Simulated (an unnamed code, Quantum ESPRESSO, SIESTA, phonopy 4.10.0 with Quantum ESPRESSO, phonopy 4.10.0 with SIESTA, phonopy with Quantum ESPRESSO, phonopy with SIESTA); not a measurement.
# InF (Pm-3m): bases and programs for finite displacements

Aim: the phonons of InF (Pm-3m) from the forces of several programs and bases.

Calculated with Quantum ESPRESSO 7.5; DFT LDA, scalar-relativistic, plane waves, JTH PAW pseudopotentials (first level).

The structure was built from a prototype and need not be the compound's stable phase.

### Step 1. The starting structure

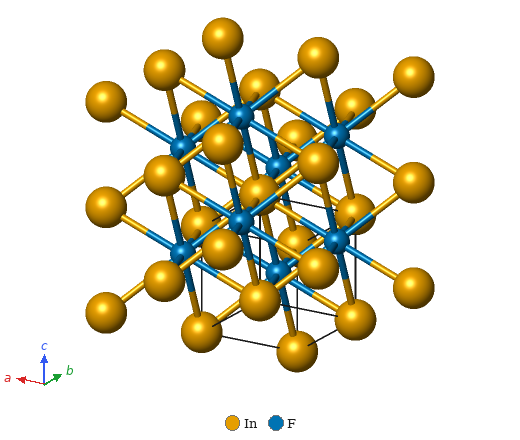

Start, viewed from a free direction; indium orange, fluorine blue. 2×2×2 cells are drawn. Some periodic images of atoms are drawn too.

Structure file:

```cif
data_structure
_symmetry_space_group_name_H-M 'P 1'
_symmetry_Int_Tables_number 1
_cell_length_a 3.1583
_cell_length_b 3.1583
_cell_length_c 3.1583
_cell_angle_alpha 90.000
_cell_angle_beta 90.000
_cell_angle_gamma 90.000
_cell_volume 31.50
loop_
_atom_site_label
_atom_site_type_symbol
_atom_site_fract_x
_atom_site_fract_y
_atom_site_fract_z
_atom_site_occupancy
In1 In 0.00000 0.00000 0.00000 1
F2 F 0.50000 0.50000 0.50000 1
```

### Step 2. A probe with smearing

A cheap run with smearing and empty bands tells whether the crystal has a gap, which sets the smearing width and the k meshes later on.

This step: DFT LDA, scalar-relativistic, plane waves, PAW; PAW set soft_1 (unnamed code).

Contents of input.yaml:

```yaml
crystal:
  lattice:
    - [3.15834, 0.0, 0.0]
    - [0.0, 3.15834, 0.0]
    - [0.0, 0.0, 3.15834]
  atoms:
    - { symbol: In, position: [0.0, 0.0, 0.0] }
    - { symbol: F, position: [0.5, 0.5, 0.5] }
kpoints:
  mp_grid: { grid: [6, 6, 6] }
hamiltonian:
  xc: lda
  pseudopotentials: { kind: paw, paw: { folder: soft_1 }, xc_functional: pbe }
scf:
  occupations: { method: gaussian, width: 0.1 }
output:
  forces: true
  stress: true
  eigenvalues: true
```

Run with:

```console
> dft run input.yaml --threads 8 --pin off --max-ram 17408MiB --backend cpu --events-out ev --progress --plain --runs-dir out
```

Numbers of over 12 decimals in the logs are rounded to 6 here.

The log of the run:

```text
Engine: dft, aarch64-unknown-linux-gnu
Pseudopotentials: kind: paw
Pseudopotential: In, paw, valence charge 13, recommended cutoff 420 eV (normal), soft_1/In.paw
Pseudopotential: F, paw, valence charge 7, recommended cutoff 420 eV (normal), soft_1/F.paw
Functional definition: SPW92
  exchange = slater_x
  correlation = pw_c
Crystal: 2 atoms, lattice volume = 31.505 Å³
Basis set: ecut = 420 eV, 619 PW (Γ)
Bands: 14, of which v1, the nominal top of the filled ones, is band 10 counted from 1 (9 counted from 0)
Symmetry: 48 space group operations
Space group: Pm-3m (ITA 221), of the structure as read, at distance tolerance 3.2e-5 Å
k-points: 20 of 216
Non-local potential: In, projectors of the file, l = 0: 2, l = 1: 2, l = 2: 2, l = 3: 1
Non-local potential: F, projectors of the file, l = 0: 2, l = 1: 2, l = 2: 1
PAW form: soft (Blöchl's): semilocal exchange-correlation on the pseudo side does not see the compensation charge
[...]
E_ewald      = -1742.733052
  E_core_change = 0.397786  (= ΣΔE_core)
  E_smearing   = -0.001703  (= −TS)
  E_closure    = 0.000000  (closes the sum)
  Σ components = -6251.000730   (vs F -6251.000730, Δ=0.00e0)
--- Forces (eV/Å), atoms counted from 1 ---
  atom   1  In    -0.00000000    -0.00000000     0.00000000
  atom   2  F      0.00000000    -0.00000000    -0.00000000
  max |Σ_I F_I| component: 2.70e-29 eV/Å
--- Stress (GPa, compression-positive) ---
        3.645529       0.000000       0.000000
        0.000000       3.645529       0.000000
        0.000000       0.000000       3.645529
  P = ⅓ Tr σ = 3.6455 GPa (36.455 kbar)
--- Band table (eV; the first three rows and the last of 20) ---
  k-point 0: bands = [... 6 lower, 2.9601, 5.0012, 5.0012, 5.0012, 18.4920, 18.4920, 18.4920, 19.1213]
  k-point 1: bands = [... 6 lower, 2.5896, 5.0951, 5.0951, 5.5789, 15.1378, 18.5579, 18.5579, 19.3996]
  k-point 2: bands = [... 6 lower, 2.0974, 5.2839, 5.2839, 6.8977, 11.7021, 18.6522, 18.6522, 20.2331]
  k-point 19: bands = [... 6 lower, 4.6206, 4.6206, 4.6206, 11.3217, 11.3945, 11.3945, 11.3945, 21.0227]
[key lines of the parts left out:]
SCF converged after 8 iterations
Free energy (F): -6251.000730 eV
Fermi energy:    9.162013 eV
```

Wall time 1.4 s (8 threads of Arm Neoverse V1, shared host); peak memory 0.33 GiB; 2 s of CPU time.

Worked out from the results:

```
pressure          : 3.646 GPa
volume per atom   : 15.75 Å³
gap on the k-mesh : 0 eV
```

No gap opens on this mesh, so smearing is kept; the start stands at 3.6 GPa.

### Step 3. Relaxing the cell, Quantum ESPRESSO LDA

A level has its own equilibrium cell, which is sought here; levels that aren't relaxed below take the first one's cell. Plane waves with JTH PAW potentials: the basis doesn't move with the atoms and converges with the cutoff.

This step: DFT LDA, scalar-relativistic, plane waves, JTH PAW pseudopotentials (Quantum ESPRESSO 7.5).

Contents of relax.py:

```python
import os
import numpy as np
from ase.io import read, write
from ase.calculators.espresso import Espresso, EspressoProfile
from ase.constraints import FixSymmetry
from ase.optimize import BFGS
from ase.filters import FrechetCellFilter

def calculator(label):
    return Espresso(profile=EspressoProfile(command='mpirun -n 8 pw.x -nk 8', pseudo_dir=os.path.abspath('pseudo')), directory=label,
                    pseudopotentials={'In': 'In.upf', 'F': 'F.upf'}, kpts=(14, 14, 14),
                    input_data=dict(ecutwfc=68.0, ecutrho=340.0, occupations='smearing', smearing='fd', degauss=0.00735, conv_thr=1e-10,
                                    mixing_beta=0.7, electron_maxstep=200, tprnfor=True, tstress=True))

atoms = read('POSCAR')
atoms.set_constraint(FixSymmetry(atoms, symprec=1e-3))
atoms.calc = calculator('relax')
opt = BFGS(FrechetCellFilter(atoms), trajectory='relax.traj')
if not opt.run(fmax=0.002, steps=80):
    raise RuntimeError('relaxation not converged')
print('cell', atoms.cell.cellpar().round(4), 'volume per atom', round(atoms.get_volume() / len(atoms), 4))
```

Contents of POSCAR:

```
In F 
 1.0000000000000000
     3.1583399999999999    0.0000000000000000    0.0000000000000000
     0.0000000000000000    3.1583399999999999    0.0000000000000000
     0.0000000000000000    0.0000000000000000    3.1583399999999999
 In  F  
   1   1
Direct
  0.0000000000000000  0.0000000000000000  0.0000000000000000
  0.5000000000000000  0.5000000000000000  0.5000000000000000
```

Run with:

```console
> python relax.py
```

The log of the run:

```text
[clock times left out]
Step          Energy          fmax
BFGS:    0    -6240.245883        0.300776
BFGS:    1    -6240.249891        0.253869
BFGS:    2    -6240.261386        0.015330
BFGS:    3    -6240.261567        0.000922
cell [ 3.2045  3.2045  3.2045 90.     90.     90.    ] volume per atom 16.4539
```

Step by step:

```csv
step,energy less that of the first step (eV),volume (Å³)
1,0.0000,31.50
2,-0.0040,31.71
3,-0.0155,32.83
4,-0.0157,32.91
```

```csv
"conventional cell, symmetrised",before,after,change
a (Å),3.158,3.205,+1.5 %
b (Å),3.158,3.205,+1.5 %
c (Å),3.158,3.205,+1.5 %
volume (Å³/atom),15.75,16.45,+4.5 %
```

The relaxed structure:

```
In F
1.0
     3.20454    0.00000    0.00000
     0.00000    3.20454    0.00000
     0.00000    0.00000    3.20454
In F
1 1
Cartesian
  0.0000 0.0000 0.0000
  1.6023 1.6023 1.6023
```

Worked out from the results:

- volume per atom: 16.45 Å³

The cutoff is raised for this step, since the stress converges more slowly than the forces and a low one would shrink the cell.

### Step 4. Displaced cells, Quantum ESPRESSO LDA (own cell)

Moving one atom of a 2×2×2 supercell by 0.02 Å and reading all forces gives a row of force constants; symmetry keeps the number of cells small.

Contents of forces.py:

```python
import os
import numpy as np
from ase.io import read, write
from ase.calculators.espresso import Espresso, EspressoProfile
from glob import glob

def calculator(label):
    return Espresso(profile=EspressoProfile(command='mpirun -n 8 pw.x -nk 8', pseudo_dir=os.path.abspath('pseudo')), directory=label,
                    pseudopotentials={'In': 'In.upf', 'F': 'F.upf'}, kpts=(6, 6, 6),
                    input_data=dict(ecutwfc=50.0, ecutrho=250.0, occupations='smearing', smearing='fd', degauss=0.00735, conv_thr=1e-10,
                                    mixing_beta=0.7, electron_maxstep=200, tprnfor=True, tstress=False))

forces = []
for name in sorted(glob('POSCAR-*')):
    atoms = read(name, format='vasp')
    atoms.calc = calculator(name.replace('POSCAR', 'disp'))
    forces.append(atoms.get_forces())
    print(name, 'energy', round(atoms.get_potential_energy(), 6), 'eV  largest force', round(float(abs(forces[-1]).max()), 5), 'eV/A', flush=True)
np.save('forces.npy', np.array(forces))
```

Contents of POSCAR:

```
In F 
 1.0000000000000000
     3.2045433999999999    0.0000000000000000    0.0000000000000000
     0.0000000000000000    3.2045433999999999    0.0000000000000000
     0.0000000000000000    0.0000000000000000    3.2045433999999999
 In  F  
   1   1
Direct
  0.0000000000000000  0.0000000000000000  0.0000000000000000
  0.4999999999999999  0.4999999999999999  0.4999999999999999
```

Contents of displace.py:

```python
import phonopy
from phonopy.interface.calculator import read_crystal_structure, write_supercells_with_displacements

cell, info = read_crystal_structure('POSCAR', interface_mode='vasp')
ph = phonopy.Phonopy(cell, supercell_matrix=[2, 2, 2], primitive_matrix='P')
ph.generate_displacements(distance=0.02)
write_supercells_with_displacements('vasp', ph.supercell, ph.supercells_with_displacements)
ph.save('phonopy_disp.yaml')
print(len(ph.supercells_with_displacements), 'displaced supercells of', len(ph.supercell), 'atoms')
```

Run with:

```console
> python displace.py
> python forces.py
```

The log of the run:

```text
POSCAR-001 energy -49921.373747 eV  largest force 0.06036 eV/A
POSCAR-002 energy -49921.373954 eV  largest force 0.02102 eV/A
```

The largest force components lie between 0.021 and 0.060 eV/Å. The forces are taken at 50 Ry, well under the cutoff of the relaxation, so they carry a larger basis error.

### Step 5. Force constants by phonopy, Quantum ESPRESSO LDA (own cell)

Forces over shifts give the constants, symmetry fills in the rest, and the drift of the forces is removed so that the acoustic modes vanish at Γ. Only wavevectors that fit the supercell are exact.

Contents of phonons.py:

```python
import numpy as np
import phonopy

ph = phonopy.load('phonopy_disp.yaml', produce_fc=False, is_nac=False)
f = np.load('forces.npy')
ph.forces = f - f.mean(axis=1, keepdims=True)
ph.produce_force_constants()
ph.symmetrize_force_constants()
ph.run_mesh([2, 2, 2], is_gamma_center=True)
for q, w, x in zip(ph.mesh.qpoints, ph.mesh.weights, ph.mesh.frequencies):
    print('q', np.round(q, 4), 'weight', w, 'THz', np.round(x, 3))
ph.run_mesh([15, 15, 15], is_gamma_center=True)
ph.run_thermal_properties(temperatures=[100, 300], cutoff_frequency=0.05)
for t, F, S, C in zip(*ph.thermal_properties.thermal_properties):
    print(f'T {t:.0f} K  F {F:.3f} kJ/mol  S {S:.3f} J/K/mol  Cv {C:.3f} J/K/mol')
```

Run with:

```console
> python phonons.py
```

The log of the run:

```text
q [0. 0. 0.] weight 1 THz [-3.412 -3.412 -3.412 -0.    -0.    -0.   ]
q [-0.5  0.   0. ] weight 3 THz [-1.729 -1.729  2.987  2.987  4.079  6.77 ]
q [-0.5 -0.5  0. ] weight 3 THz [-3.296 -3.296 -2.119  2.505  2.912  2.912]
q [-0.5 -0.5 -0.5] weight 1 THz [2.382 2.382 2.382 4.368 4.368 4.368]
T 100 K  F 0.751 kJ/mol  S 36.907 J/K/mol  Cv 33.963 J/K/mol
T 300 K  F -11.330 kJ/mol  S 77.361 J/K/mol  Cv 38.340 J/K/mol
```

Numbers from this step:

| Property | Result |
| --- | --- |
| share of modes beyond 3i cm⁻¹ on the dense interpolated mesh | 0.2106 |
| lowest frequency on the path | -113.8 cm⁻¹ |
| highest optical zone-centre mode (no LO-TO term) | -113.8 cm⁻¹ |
| lowest optical zone-centre mode | -113.8 cm⁻¹ |
| lowest mode on the q mesh (acoustic ones at the zone centre apart) | -113.8 cm⁻¹ |

No LO-TO term; unit eigenvectors of the mass-weighted matrix. Modes at Γ, with each element's share of the kinetic energy (negative means imaginary):

```csv
mode,frequency (cm⁻¹),symmetry,In %,F %
1,-113.8,T1u,14,86
2,-113.8,T1u,14,86
3,-113.8,T1u,14,86
4,0.0,T1u,86,14
5,0.0,T1u,86,14
6,0.0,T1u,86,14
```

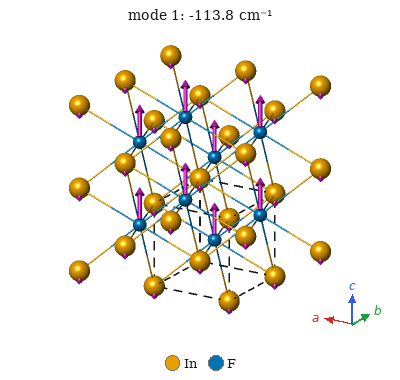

Displacement patterns of mode 1 at Γ; arrows are exaggerated. 2×2×2 cells are drawn. Some periodic images of atoms are drawn too.

Frequencies (cm⁻¹) at each irreducible wavevector; negative means imaginary. Frequencies by wavevector:

```csv
q (fractions),star,mode 1,mode 2,mode 3,mode 4,mode 5,mode 6
0 0 0,1,-113.8,-113.8,-113.8,0,0,0
-0.5 0 0,3,-57.68,-57.68,99.63,99.63,136.1,225.8
-0.5 -0.5 0,3,-109.9,-109.9,-70.67,83.55,97.14,97.14
-0.5 -0.5 -0.5,1,79.44,79.44,79.44,145.7,145.7,145.7
```

Phonopy, no LO-TO term. The phonon branches at the labelled points (cm⁻¹):

```csv
point,branch 1,branch 2,branch 3,branch 4,branch 5,branch 6
Γ,-114,-114,-114,0,0,0
X,-58,-58,100,100,136,226
M,-110,-110,-71,84,97,97
Γ,-114,-114,-114,0,0,0
R,79,79,79,146,146,146
X,-58,-58,100,100,136,226
jump to R,79,79,79,146,146,146
M,-110,-110,-71,84,97,97
```

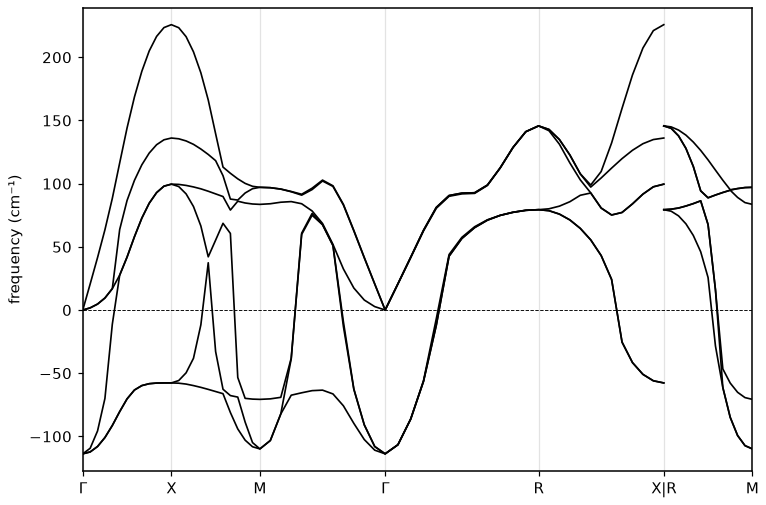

Phonon branches along the path.

The phonon density of states has structure finer than the step of the table below, so its rows give means over 25 cm⁻¹, whole bins alone (the curve runs from -124 to 241 cm⁻¹). Peaks (cm⁻¹: height): F -61.8: 0.00814, 87.5: 0.0580; In -59.5: 0.0362, 92.1: 0.0336.

Phonopy on the run's constants, 17x17x17 mesh, Gaussian sigma 2.6 cm-1. Phonon density of states against wavenumber; means over each step; values in 1/cm⁻¹/cell:

```csv
wavenumber (cm⁻¹),F,In
-100,0.00267,4.0e-4
-75,0.00554,0.00764
-50,0.00472,0.0225
-25,0.00121,0.00440
0,9.2e-4,0.00341
25,0.00527,0.00918
50,0.0104,0.0134
75,0.0345,0.0260
100,0.0333,0.0251
125,0.0107,0.00794
150,0.00493,1.4e-4
175,0.00327,2.4e-5
200,0.00206,4.6e-6
225,5.1e-4,0
```

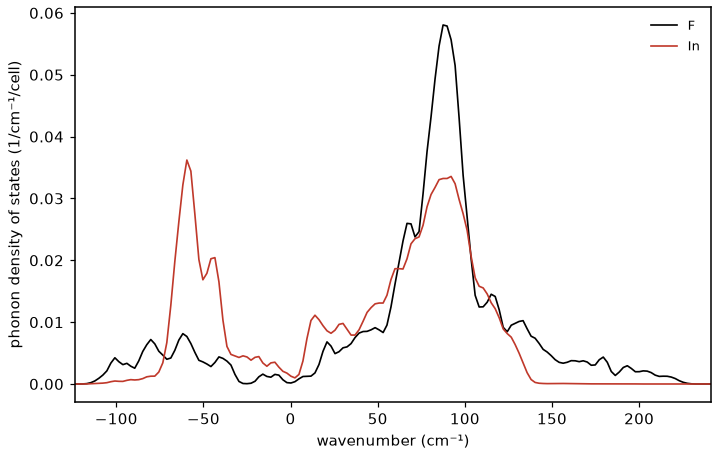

Phonon density of states against wavenumber.

The thermal lines of the log leave the imaginary modes out and are not taken as results.

The lowest mode on the 2×2×2 mesh, acoustic ones at Γ apart, is imaginary, 114i cm⁻¹.

### Step 6. Displaced cells, SIESTA LDA DZP

Strictly confined atomic orbitals (DZP) keep the basis small; forces then carry an error of the basis and a ripple from the real-space grid.

This step: DFT LDA, numerical atomic orbitals (DZP), PseudoDojo norm-conserving pseudopotentials converted to PSML (SIESTA 5.4.2).

Contents of forces.py:

```python
import os
import numpy as np
from ase.io import read, write
from ase.units import Rydberg
from ase.calculators.siesta import Siesta
from ase.calculators.siesta.parameters import Species
from glob import glob

def calculator(label):
    return Siesta(label='siesta', directory=label, command='mpirun -n 8 siesta < PREFIX.fdf > PREFIX.out', xc='PW92', basis_set='DZP',
                  energy_shift=0.02 * Rydberg, mesh_cutoff=800 * Rydberg, spin='non-polarized', pseudo_path=os.path.abspath('pseudo'), symlink_pseudos=True,
                  species=[Species(symbol=e, basis_set='DZP', pseudopotential=e + '.psml') for e in ['In', 'F']],
                  fdf_arguments={'kgrid.MonkhorstPack': ['6 0 0 0.0', '0 6 0 0.0', '0 0 6 0.0'], 'SCF.DM.Tolerance': 1e-6, 'MaxSCFIterations': 200, 'SCF.MustConverge': True,
                                 'ElectronicTemperature': '0.1 eV', 'SCF.Mixer.Weight': 0.2, 'SCF.Mixer.History': 8, 'Diag.ParallelOverK': True,
                                 'Grid.CellSampling': ['0.5 0.5 0.0', '0.5 0.0 0.5', '0.0 0.5 0.5']})

forces = []
for name in sorted(glob('POSCAR-*')):
    atoms = read(name, format='vasp')
    atoms.calc = calculator(name.replace('POSCAR', 'disp'))
    forces.append(atoms.get_forces())
    print(name, 'energy', round(atoms.get_potential_energy(), 6), 'eV  largest force', round(float(abs(forces[-1]).max()), 5), 'eV/A', flush=True)
np.save('forces.npy', np.array(forces))
```

POSCAR is that of step 4.

displace.py is that of step 4.

Run with:

```console
> python displace.py
> python forces.py
```

The log of the run:

```text
POSCAR-001 energy -19758.46165 eV  largest force 0.05454 eV/A
POSCAR-002 energy -19758.461253 eV  largest force 0.0209 eV/A
```

Worked out from the results:

```
net force left over, by displaced cell : 1.40e-4, 2.20e-4 eV/Å
```

The largest force components lie between 0.021 and 0.055 eV/Å.

### Step 7. From forces to phonons, SIESTA LDA DZP

phonons.py is that of step 5.

Run with:

```console
> python phonons.py
```

The log of the run:

```text
q [0. 0. 0.] weight 1 THz [-4.471 -4.471 -4.471 -0.    -0.     0.   ]
q [-0.5  0.   0. ] weight 3 THz [-3.05  -3.05  -0.486 -0.486  3.008  6.154]
q [-0.5 -0.5  0. ] weight 3 THz [-4.302 -4.244 -4.244 -1.756  1.385  1.385]
q [-0.5 -0.5 -0.5] weight 1 THz [-2.528 -2.528 -2.528  3.746  3.746  3.746]
T 100 K  F -0.195 kJ/mol  S 19.044 J/K/mol  Cv 13.995 J/K/mol
T 300 K  F -5.905 kJ/mol  S 35.348 J/K/mol  Cv 15.290 J/K/mol
```

Worked out from the results:

| Item | Value |
| --- | --- |
| share of modes beyond 3i cm⁻¹ on the dense interpolated mesh | 0.6889 |
| lowest frequency on the path | -149.1 cm⁻¹ |
| highest optical zone-centre mode (no LO-TO term) | -149.2 cm⁻¹ |
| lowest optical zone-centre mode | -149.2 cm⁻¹ |
| lowest mode on the q mesh (acoustic ones at the zone centre apart) | -149.2 cm⁻¹ |

No LO-TO term; unit eigenvectors of the mass-weighted matrix. Modes at Γ, with each element's share of the kinetic energy (negative means imaginary):

```csv
mode,frequency (cm⁻¹),symmetry,In %,F %
1,-149.2,T1u,14,86
2,-149.2,T1u,14,86
3,-149.2,T1u,14,86
4,0.0,T1u,86,14
5,0.0,T1u,86,14
6,0.0,T1u,86,14
```

Frequencies (cm⁻¹) at each irreducible wavevector; negative means imaginary. Frequencies by wavevector:

```csv
q (fractions),star,mode 1,mode 2,mode 3,mode 4,mode 5,mode 6
0 0 0,1,-149.2,-149.2,-149.2,0,0,0
-0.5 0 0,3,-101.7,-101.7,-16.22,-16.22,100.3,205.3
-0.5 -0.5 0,3,-143.5,-141.6,-141.6,-58.58,46.21,46.21
-0.5 -0.5 -0.5,1,-84.33,-84.33,-84.33,125,125,125
```

Phonopy, no LO-TO term. The phonon branches at the labelled points (cm⁻¹):

```csv
point,branch 1,branch 2,branch 3,branch 4,branch 5,branch 6
Γ,-149,-149,-149,0,0,0
X,-102,-102,-16,-16,100,205
M,-144,-142,-142,-59,46,46
Γ,-149,-149,-149,0,0,0
R,-84,-84,-84,125,125,125
X,-102,-102,-16,-16,100,205
jump to R,-84,-84,-84,125,125,125
M,-144,-142,-142,-59,46,46
```

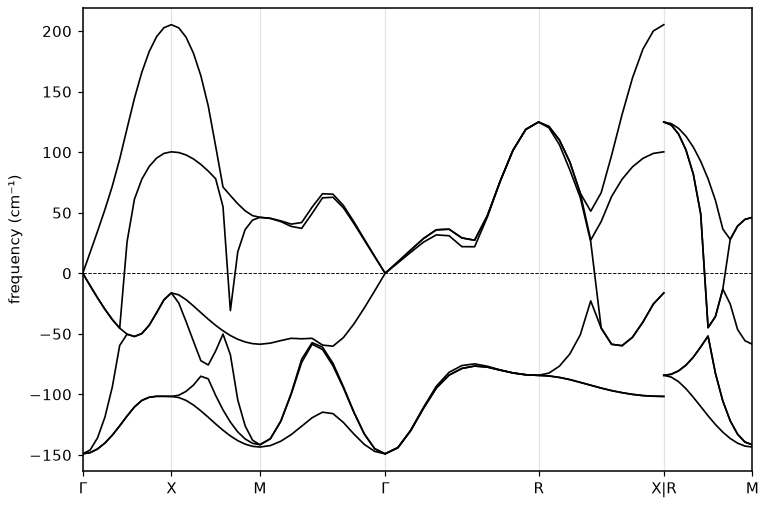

Phonon branches along the path.

The phonon density of states has structure finer than the step of the table below, so its rows give means over 20 cm⁻¹, whole bins alone (the curve runs from -159 to 220 cm⁻¹). Peaks (cm⁻¹: height): F -87.6: 0.0197, -49.4: 0.0541, 48.4: 0.0204; In -104.3: 0.0318, -47.0: 0.0199, 50.8: 0.0145.

Phonopy on the run's constants, 17x17x17 mesh, Gaussian sigma 2.7 cm-1. The phonon density of states by wavenumber; means over each step; values in 1/cm⁻¹/cell:

```csv
wavenumber (cm⁻¹),F,In
-140,0.00318,0.00497
-120,0.0102,0.0192
-100,0.0124,0.0280
-80,0.0135,0.0175
-60,0.0225,0.0160
-40,0.0279,0.0147
-20,0.00671,0.00757
0,0.00179,0.00177
20,0.00384,0.00555
40,0.0118,0.0115
60,0.00916,0.0115
80,0.00741,0.00835
100,0.00715,0.00278
120,0.00433,2.5e-4
140,0.00314,1.3e-4
160,0.00246,3.9e-5
180,0.00182,1.3e-5
200,6.9e-4,3.7e-7
```

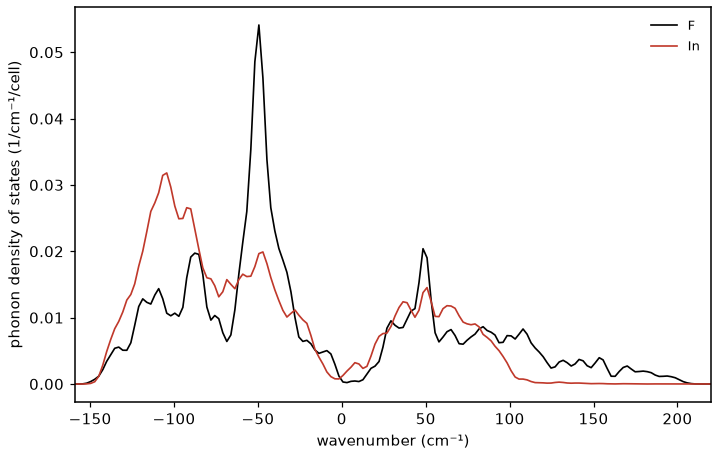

Phonon density of states against wavenumber.

The thermal lines of the log leave the imaginary modes out and are not taken as results.

The highest mode goes from 226 cm⁻¹ in the first level to 205 cm⁻¹ in the same cell.

(Part 1 of 2 ends here.)

[Host names and launcher messages were left out of these logs when they were recorded.]

[Logs are printed without paths, hosts, clocks, repeated set-up lines and the standing remarks that a program may print on its own settings, such as how far it seeks lower states.]

[Hosts, paths, dates, database ids (printed as entryN), source tags and the programs' standing remarks are cut or masked in the printed files.]
